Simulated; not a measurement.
## GaN monolayer: optical mode 1 A2'' against strain, fitted and tested on a withheld row

System: GaN monolayer, 1 Ga and 1 N in the cell. From the study “GaN monolayer under biaxial strain in the plane of the sheet”.

Method: DFT PBE, scalar-relativistic, plane waves, PAW; PAW set soft_1. Settings shared by all rows: cutoff 420 eV, 9×9×1 k-mesh. These are harmonic frequencies at zero temperature: anharmonic shifts, linewidths and thermal expansion are left out. The starting cell was built on a prototype and not taken from a measurement. Only the zone centre was solved, so an instability at another wavevector cannot show here. In a sheet the LO-TO splitting vanishes at the zone centre, so no such term is missing here.

Optical modes are counted from below at rest and tracked from member to member by their patterns, and modes that stay within 0.3 cm⁻¹ of each other stand once; labels, where given, are those at rest; the cell is clamped and the atoms are relaxed.

Computed values, one withheld:

```tsv
strain (%)	optical mode 1 A2'' (cm⁻¹)
-3	250.08
-2	264.69
-1	275.81
0	284.11
1	?
2	294.01
3	296.22
4	296.92
5	296.26
```

Q: Choose a law, fit it, and give the withheld optical mode 1 A2'' (strain = 1 %).

**Law.** A mode that keeps its pattern shifts smoothly with strain, linearly at first; a cubic holds the slope and its change. In symbols, ω = c0 + c1 x + c2 x² + c3 x³, x in %, with optical mode 1 A2'' in cm⁻¹.

**Fit.** Least squares on 8 rows gives c0 = 284.224, c1 = 7.1638, c2 = -1.2283 and c3 = 0.05596.

```tsv
strain (%)	computed	fit	computed − fit
-3	250.08	250.167	-0.087
-2	264.69	264.536	0.154
-1	275.81	275.776	0.034
0	284.11	284.224	-0.114
2	294.01	294.086	-0.076
3	296.22	296.172	0.048
4	296.92	296.808	0.112
5	296.26	296.331	-0.071
```

At zero strain the mode shifts by 7.16 cm⁻¹, or 2.52 %, for each percent of strain.

**Prediction.** At strain = 1 % the law predicts 290.215 cm⁻¹. The computed value is 290.05 cm⁻¹, 0.165 below the prediction (0.1 % of it). The row lies between fitted rows, so this is an interpolation. The miss is 1.8 times the rms residual of the fit, 0.094.

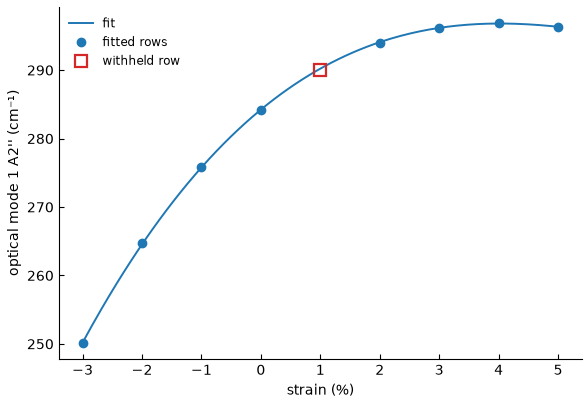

The rows, the fitted law and the withheld row.

Wall times in the study that this comes from, which may hold more runs than are used here (PBE, GaN, 2 atoms, k-mesh 9×9×1, cutoff 420 eV), all on 4 threads of AMD EPYC 9R45 (Zen 5), shared host:

| run | runs | wall time |
| --- | --- | --- |
| cell relaxation | 2 | 2.5 to 3 s each |
| DFPT phonons | 9 | 4.5 to 6.2 s each |
| SCF | 8 | 0.6 to 1.3 s each |

[Logs are printed without paths, hosts, clocks, repeated set-up lines and the standing remarks that a program may print on its own settings, such as how far it seeks lower states.]

[Hosts, paths, dates, database ids (printed as entryN), source tags and the programs' standing remarks are cut or masked in the printed files.]
